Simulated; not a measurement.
# H6Si2: molecular dynamics

Purpose: to follow the molecule's vibrations and see whether its bonds hold. The start is relaxed first. Runs: 40 steps of 3 fs at constant energy, with velocities drawn for 700 K; 150 steps of 0.25 fs at constant energy, with velocities drawn for 2000 K. SMILES of the start: [SiH3][SiH3].

Program: an electronic-structure code. Level of theory: RKS PBE0-D4/cc-pVDZ. These are calculated values, not measurements.

**1. Starting point**

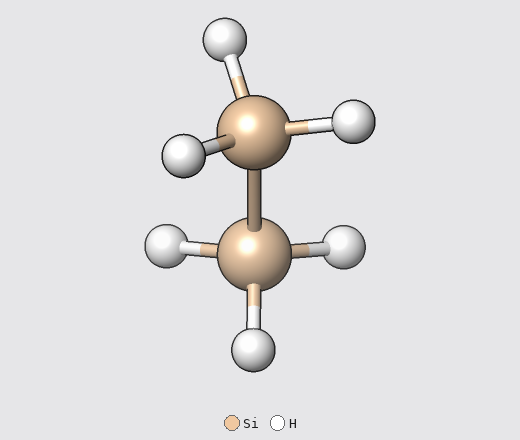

Start, viewed from a free direction; silicon light orange, hydrogen white.

As a file:

```xyz
8

Si    0.0000    0.0000    0.0000
Si    0.0000    0.0000    2.2200
H    -1.3148   -0.4067    2.7074
H     1.0096   -0.9353    2.7074
H     0.3052    1.3420    2.7074
H     1.3768    0.0000   -0.4862
H    -0.6877    1.1914   -0.4862
H    -0.6877   -1.1914   -0.4862
```

**2. Relaxing the start**

Input file input.yaml:

```yaml
crystal:
  periodic: [false, false, false]
  atoms:
    - { symbol: Si, position_ang: [0.0, 0.0, 0.0] }
    - { symbol: Si, position_ang: [0.0, 0.0, 2.22] }
    - { symbol: H, position_ang: [-1.3148, -0.4067, 2.7074] }
    - { symbol: H, position_ang: [1.0096, -0.9353, 2.7074] }
    - { symbol: H, position_ang: [0.3052, 1.342, 2.7074] }
    - { symbol: H, position_ang: [1.3768, 0.0, -0.4862] }
    - { symbol: H, position_ang: [-0.6877, 1.1914, -0.4862] }
    - { symbol: H, position_ang: [-0.6877, -1.1914, -0.4862] }
basis:
  gaussian: { orbitals: cc-pVDZ }
hamiltonian:
  xc: pbe0
  dispersion: d4
relax:
  f_tol: 0.02
  max_steps: 40
output:
  orbitals: {}
```

Command:

```console
$ dft run input.yaml --threads 1 --pin off --max-ram 2048MiB --backend cpu --events-out ev --progress --plain --runs-dir out
```

The program printed, shortened:

```text
Warning: RAYON_NUM_THREADS=1 ignored (pool sized by the plan → 1); use --threads N
[...]
Functional definition: PBE0
[...]
730 factors; integrals over basis functions are off by at most 3.3e-4 eV
[...]
mean field -15845.35329139 eV, -582.3059930924 hartree, gradient 7.2e-5 eV, S^2 0.000000; 0 other end points of the search recorded, 0 dependent functions left out
[...]
reference -15845.35331956 eV, -582.3059941275 hartree; 17, 17 occupied and 49, 49 virtual orbitals, 730 factors
relax step   1: F+E_penalty+E_count = -15845.46527942 eV  Δ(F+E_penalty+E_count) = +0.000e0 eV  max|allowed force component| = 8.145e-1 eV/Å  Δτ_max = 0.0000 Å  (18 SCF iters, accepted)
[...]
relax step   7: F+E_penalty+E_count = -15845.67998020 eV  Δ(F+E_penalty+E_count) = -4.571e-4 eV  max|allowed force component| = 2.043e-2 eV/Å  Δτ_max = 0.0352 Å  (19 SCF iters, accepted)
[...]
relax step   8: F+E_penalty+E_count = -15845.68006236 eV  Δ(F+E_penalty+E_count) = -8.215e-5 eV  max|allowed force component| = 5.880e-3 eV/Å  Δτ_max = 0.0086 Å  (18 SCF iters, accepted)
730 factors; integrals over basis functions are off by at most 3.7e-4 eV
mean field -15845.57085742 eV, -582.3139884965 hartree, gradient 9.9e-6 eV, S^2 0.000000; 1 other end points of the search recorded, 0 dependent functions left out
[...]
reference -15845.57088648 eV, -582.3139895643 hartree; 17, 17 occupied and 49, 49 virtual orbitals, 730 factors
Total energy: -15845.68009141 eV, -582.3180027717 hartree
Atom 0 at    -0.000346     0.000456    -0.063914 Å, force     0.005011    -0.003635     0.000060 eV/Å
Atom 1 at     0.000689    -0.000456     2.284524 Å, force    -0.005148     0.003586     0.002358 eV/Å
Atom 2 at    -1.391355    -0.209519     2.802376 Å, force     0.002266     0.000509     0.000279 eV/Å
Atom 3 at     0.877287    -1.100720     2.804873 Å, force    -0.001270     0.001592    -0.005880 eV/Å
Atom 4 at     0.515070     1.309546     2.803172 Å, force    -0.001163    -0.001911    -0.001432 eV/Å
Atom 5 at     1.391539     0.211720    -0.581306 Å, force    -0.002837    -0.000749    -0.001163 eV/Å
Atom 6 at    -0.878750     1.099446    -0.583919 Å, force     0.001811    -0.001906     0.005114 eV/Å
Atom 7 at    -0.512735    -1.310473    -0.582207 Å, force     0.001330     0.002514     0.000664 eV/Å
Dipole moment:     0.000001     0.000001    -0.000321 e Å
```

Run time: 14 s. Hardware: 1 thread of Arm Neoverse V2, shared host; peak memory 0.11 GiB.

Relaxation path:

```csv
step,energy from step 1 (eV),largest force component (eV/Å)
1,0.0000,0.8145
2,-0.1963,0.2017
3,-0.2082,0.0251
4,-0.2123,0.0072
5x,-0.2119,0.1171
6,-0.2142,0.0410
7,-0.2147,0.0204
8,-0.2148,0.0059
```

Step 1 is the start. 1 step was tried and not accepted (marked x).

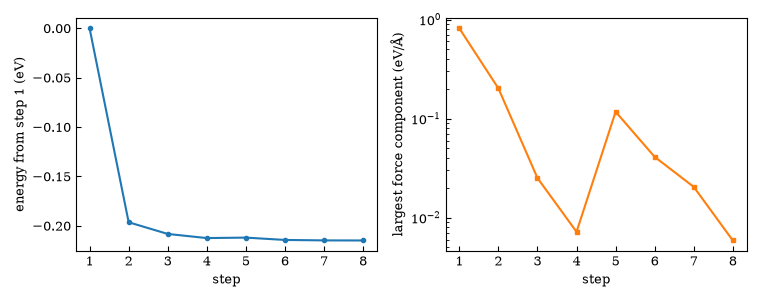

Energy and largest force along the relaxation.

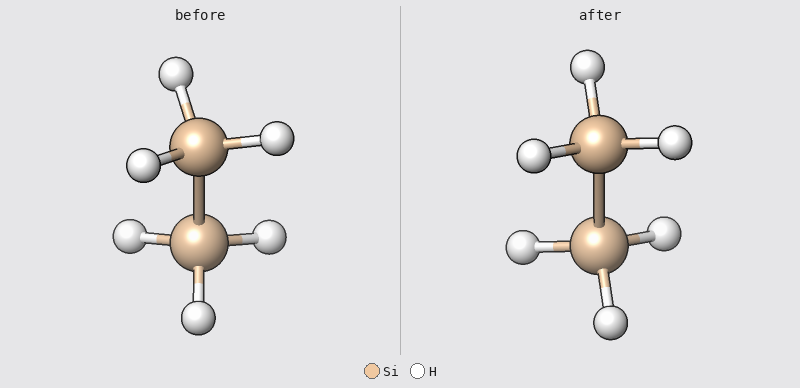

The structure before (left) and after (right), drawn at the same scale.

After: Bond lengths: Si1–Si2 2.348 Å, Si2–H3 1.500 Å, Si2–H4 1.500 Å, Si2–H5 1.500 Å, Si1–H6 1.500 Å, Si1–H7 1.500 Å, Si1–H8 1.500 Å. Angles: Si1–Si2–H3 110.2°, Si1–Si2–H4 110.3°, Si1–Si2–H5 110.2°, H3–Si2–H4 108.7°, H3–Si2–H5 108.7°, H4–Si2–H5 108.7°, Si2–Si1–H6 110.2°, Si2–Si1–H7 110.3°, Si2–Si1–H8 110.2°, H6–Si1–H7 108.7°, H6–Si1–H8 108.7°, H7–Si1–H8 108.7°.

**3. Run 1**

40 steps of 3 fs at constant energy, with velocities drawn for 700 K, from the relaxed start.

Input file input.yaml:

```yaml
crystal:
  periodic: [false, false, false]
  atoms:
    - { symbol: Si, position_ang: [-0.000346, 0.000456, -0.063914] }
    - { symbol: Si, position_ang: [0.000689, -0.000456, 2.284524] }
    - { symbol: H, position_ang: [-1.391355, -0.209519, 2.802376] }
    - { symbol: H, position_ang: [0.877287, -1.10072, 2.804873] }
    - { symbol: H, position_ang: [0.51507, 1.309546, 2.803172] }
    - { symbol: H, position_ang: [1.391539, 0.21172, -0.581306] }
    - { symbol: H, position_ang: [-0.87875, 1.099446, -0.583919] }
    - { symbol: H, position_ang: [-0.512735, -1.310473, -0.582207] }
basis:
  gaussian: { orbitals: cc-pVDZ }
hamiltonian:
  xc: pbe0
  dispersion: d4
md:
  timestep: 3.0
  n_steps: 40
  ensemble: nve
  temperature: 700.0
  initial_velocities: maxwell_boltzmann
  seed: 430752
```

Command:

```console
$ dft run input.yaml --threads 1 --pin off --max-ram 2048MiB --backend cpu --events-out ev --progress --plain --runs-dir out
```

The program printed, shortened:

```text
Warning: RAYON_NUM_THREADS=1 ignored (pool sized by the plan → 1); use --threads N
[...]
Functional definition: PBE0
[...]
730 factors; integrals over basis functions are off by at most 3.7e-4 eV
[...]
mean field -15845.57085737 eV, -582.3139884946 hartree, gradient 6.2e-5 eV, S^2 0.000000; 0 other end points of the search recorded, 0 dependent functions left out
[...]
reference -15845.57088642 eV, -582.3139895624 hartree; 17, 17 occupied and 49, 49 virtual orbitals, 730 factors
md step     0: t =     0.00 fs  T =   700.0 K  F+E_penalty+E_count = -15845.68006231 eV  E_kin = 0.542892 eV  conserved = -15845.13717031 eV  (18 SCF iters)
[...]
md step    10: t =    30.00 fs  T =   359.5 K  F+E_penalty+E_count = -15845.35992048 eV  E_kin = 0.278797 eV  conserved = -15845.08112371 eV  (20 SCF iters, 7 dispersion substeps)
[...]
md step    40: t =   120.00 fs  T =   485.4 K  F+E_penalty+E_count = -15845.47795611 eV  E_kin = 0.376474 eV  conserved = -15845.10148247 eV  (20 SCF iters, 7 dispersion substeps)
Total energy: -15845.47798514 eV, -582.3105755032 hartree
Atom 0 at     0.016397    -0.001456    -0.096069 Å, force    -0.199221     0.070213    -0.111226 eV/Å
Atom 1 at    -0.001557     0.012623     2.317173 Å, force     0.552945    -0.081880    -0.213313 eV/Å
Atom 2 at    -1.042762     0.917519     2.844533 Å, force    -0.343008     0.366139    -0.034955 eV/Å
Atom 3 at    -0.493671    -1.374474     2.672486 Å, force     0.326354     0.137090     0.034641 eV/Å
Atom 4 at     1.284968     0.436222     3.055037 Å, force    -0.462958    -0.433840    -0.450918 eV/Å
Atom 5 at     0.692076     1.168045    -0.866120 Å, force    -0.540601    -0.543790     0.565477 eV/Å
Atom 6 at    -1.474860    -0.186434    -0.427251 Å, force     0.552220     0.362067     0.009342 eV/Å
Atom 7 at     0.631377    -1.271998    -0.629442 Å, force     0.114270     0.124002     0.200954 eV/Å
Dipole moment:     0.043237     0.034625     0.007147 e Å
```

It took 67 s on 1 thread of Arm Neoverse V2, shared host; peak memory 0.11 GiB.

**4. Frames and traces**

The trajectory, every 3 steps (energies from step 0):

```csv
time (fs),T (K),potential energy change (meV/atom),total energy change (meV/atom)
0.0,700,0.0,0.00
9.0,299,44.4,5.54
18.0,315,46.0,8.71
27.0,295,43.3,4.08
36.0,579,15.0,3.26
45.0,233,55.7,10.38
54.0,325,43.5,7.20
63.0,224,50.0,3.85
72.0,406,33.9,5.33
81.0,314,47.2,9.77
90.0,474,24.9,3.07
99.0,265,44.5,2.37
108.0,374,38.3,6.66
117.0,362,39.4,6.69
120.0,485,25.3,4.46
```

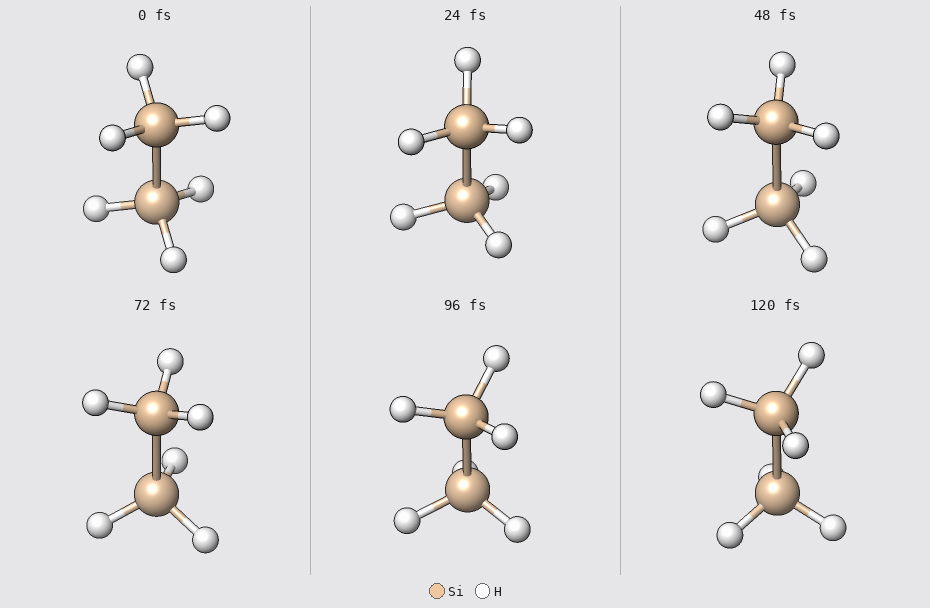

Six frames of the run, seen from a free direction. Sticks join atoms within a bonding distance in each frame.

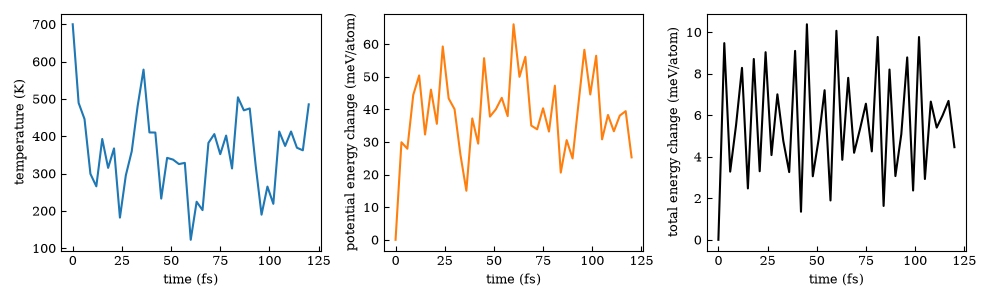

Time series of the run, each on its own scale.

**5. Snapshots as a file**

Positions (Å) and forces (eV/Å):

```xyz
8
time_fs=15.0 T=393 dE=0.2582
Si    0.010    0.013    0.004   -1.090   -0.522   -1.510
Si    0.012    0.000    2.214   -1.029   -0.012    1.459
H    -1.458    0.001    2.593    0.199   -0.009   -0.073
H     0.535   -1.273    2.747    0.416   -0.238    0.214
H     0.571    1.205    2.836    0.438    0.379    0.336
H     1.284    0.303   -0.660    0.441    0.297   -0.321
H    -1.180    0.840   -0.467    0.535   -0.003   -0.011
H    -0.369   -1.412   -0.330    0.089    0.108   -0.094
8
time_fs=30.0 T=359 dE=0.3201
Si    0.010   -0.003   -0.036   -1.329    0.234   -0.444
Si    0.002    0.008    2.262   -1.000   -0.390   -0.378
H    -1.491    0.193    2.501    0.443   -0.113    0.361
H     0.541   -1.267    2.752   -0.105   -0.684    0.168
H     0.838    0.955    2.929    0.562    1.265    0.569
H     1.112    0.595   -0.753    1.051    0.216   -0.377
H    -1.185    0.864   -0.541    0.477   -0.730    0.335
H    -0.136   -1.467   -0.370   -0.100    0.203   -0.233
8
time_fs=45.0 T=233 dE=0.4453
Si    0.013   -0.008   -0.128   -2.233   -0.372    0.911
Si    0.003    0.014    2.347   -1.997   -0.751   -1.325
H    -1.345    0.297    3.016    0.202    0.003   -0.576
H     0.243   -1.366    2.776    0.578   -0.517    0.322
H     0.823    1.036    2.884    1.357    0.982    0.567
H     1.216    0.623   -0.603    0.817    0.793   -0.466
H    -1.363    0.612   -0.588    1.196   -0.119    0.208
H    -0.019   -1.371   -0.774    0.080   -0.018    0.358
8
time_fs=60.0 T=122 dE=0.5285
Si    0.001   -0.015   -0.160   -1.614    0.426    1.086
Si   -0.014    0.003    2.383   -1.140   -0.364   -1.800
H    -1.320    0.513    2.975    0.432   -0.196   -0.098
H     0.476   -1.254    2.964   -0.309   -0.781    0.146
H     1.119    0.808    2.683    1.015    1.381    0.384
H     1.091    0.883   -0.489    0.966    0.362   -0.257
H    -1.219    0.776   -0.811    0.774   -0.991    0.604
H     0.222   -1.397   -0.708   -0.125    0.161   -0.066
8
time_fs=75.0 T=352 dE=0.3225
Si   -0.004    0.004   -0.097   -1.336   -0.548   -0.134
Si    0.002   -0.010    2.322   -1.568    0.114   -0.838
H    -1.228    0.642    2.924    0.066   -0.178   -0.232
H     0.121   -1.333    2.974    0.294   -0.275    0.039
H     1.042    0.946    2.587    1.147    0.510    0.475
H     1.160    0.832   -0.437    0.284    0.559   -0.261
H    -1.341    0.445   -0.851    1.189   -0.185    0.809
H     0.327   -1.351   -0.669   -0.078    0.004    0.142
8
time_fs=90.0 T=474 dE=0.1995
Si    0.006   -0.004   -0.011   -0.947    0.276   -1.756
Si    0.001    0.007    2.229   -0.517   -0.185    1.375
H    -1.271    0.654    2.705    0.113    0.018    0.065
H     0.037   -1.387    2.762   -0.111   -0.193   -0.016
H     1.162    0.664    2.848    0.412    0.404    0.120
H     0.964    1.010   -0.571   -0.026   -0.102   -0.025
H    -1.437    0.367   -0.536    1.072   -0.332    0.358
H     0.363   -1.386   -0.481    0.005    0.113   -0.121
8
time_fs=105.0 T=413 dE=0.2463
Si    0.020   -0.010   -0.014   -0.890    0.691   -1.528
Si   -0.001    0.021    2.238    0.312   -0.578    0.912
H    -1.233    0.730    2.659   -0.140    0.188    0.229
H    -0.170   -1.463    2.489   -0.055    0.213    0.242
H     1.210    0.491    2.990   -0.067    0.051   -0.055
H     0.741    1.091   -0.783   -0.095   -0.346    0.281
H    -1.508    0.220   -0.292    0.945   -0.321   -0.028
H     0.443   -1.363   -0.508   -0.010    0.101   -0.052
8
time_fs=120.0 T=485 dE=0.2021
Si    0.016   -0.002   -0.096   -0.199    0.070   -0.111
Si   -0.002    0.013    2.317    0.553   -0.082   -0.213
H    -1.043    0.917    2.845   -0.343    0.366   -0.035
H    -0.494   -1.375    2.672    0.326    0.137    0.035
H     1.285    0.436    3.055   -0.463   -0.434   -0.451
H     0.692    1.168   -0.866   -0.541   -0.544    0.566
H    -1.475   -0.186   -0.427    0.552    0.362    0.009
H     0.631   -1.272   -0.629    0.114    0.124    0.201
```

Reading of run 1. The temperature starts at 700 K and averages 346 K in the second half, where it ranges from 122 to 504 K; a mean near half the start is what vibrations about a minimum give, since they share energy equally between motion and strain. The total energy strays from its start by at most 10.38 meV/atom, 30 % of the mean kinetic energy, which is poor: the step of 3 fs is too long for the fastest motion. No bond forms or breaks.

**6. Run 2**

150 steps of 0.25 fs at constant energy, with velocities drawn for 2000 K, from the relaxed start. H is given a mass of 10 u.

Changes to input.yaml since step 3:

```diff
@@ -17,7 +17,8 @@
 md:
-  timestep: 3.0
-  n_steps: 40
+  timestep: 0.25
+  n_steps: 150
   ensemble: nve
-  temperature: 700.0
+  temperature: 2000.0
   initial_velocities: maxwell_boltzmann
-  seed: 430752
+  seed: 758465
+  masses: [{ species: H, mass: 10.0 }]
```

Command:

```console
$ dft run input.yaml --threads 1 --pin off --max-ram 2048MiB --backend cpu --events-out ev --progress --plain --runs-dir out
```

The program printed, shortened:

```text
Warning: RAYON_NUM_THREADS=1 ignored (pool sized by the plan → 1); use --threads N
[...]
Functional definition: PBE0
[...]
730 factors; integrals over basis functions are off by at most 3.7e-4 eV
[...]
mean field -15845.57085737 eV, -582.3139884946 hartree, gradient 6.2e-5 eV, S^2 0.000000; 0 other end points of the search recorded, 0 dependent functions left out
[...]
reference -15845.57088642 eV, -582.3139895624 hartree; 17, 17 occupied and 49, 49 virtual orbitals, 730 factors
md step     0: t =     0.00 fs  T =  2000.0 K  F+E_penalty+E_count = -15845.68006231 eV  E_kin = 1.551120 eV  conserved = -15844.12894232 eV  (18 SCF iters)
[...]
md step    19: t =     4.75 fs  T =  1687.8 K  F+E_penalty+E_count = -15845.43788281 eV  E_kin = 1.309008 eV  conserved = -15844.12887440 eV  (19 SCF iters)
[...]
md step    38: t =     9.50 fs  T =  1135.6 K  F+E_penalty+E_count = -15845.00954572 eV  E_kin = 0.880739 eV  conserved = -15844.12880660 eV  (17 SCF iters)
[...]
md step    57: t =    14.25 fs  T =   790.1 K  F+E_penalty+E_count = -15844.74162124 eV  E_kin = 0.612803 eV  conserved = -15844.12881807 eV  (17 SCF iters)
[...]
md step    74: t =    18.50 fs  T =   636.5 K  F+E_penalty+E_count = -15844.62249487 eV  E_kin = 0.493655 eV  conserved = -15844.12883999 eV  (17 SCF iters)
md step    75: t =    18.75 fs  T =   629.1 K  F+E_penalty+E_count = -15844.61676088 eV  E_kin = 0.487920 eV  conserved = -15844.12884093 eV  (17 SCF iters)
```

[end of part 1 of 2]
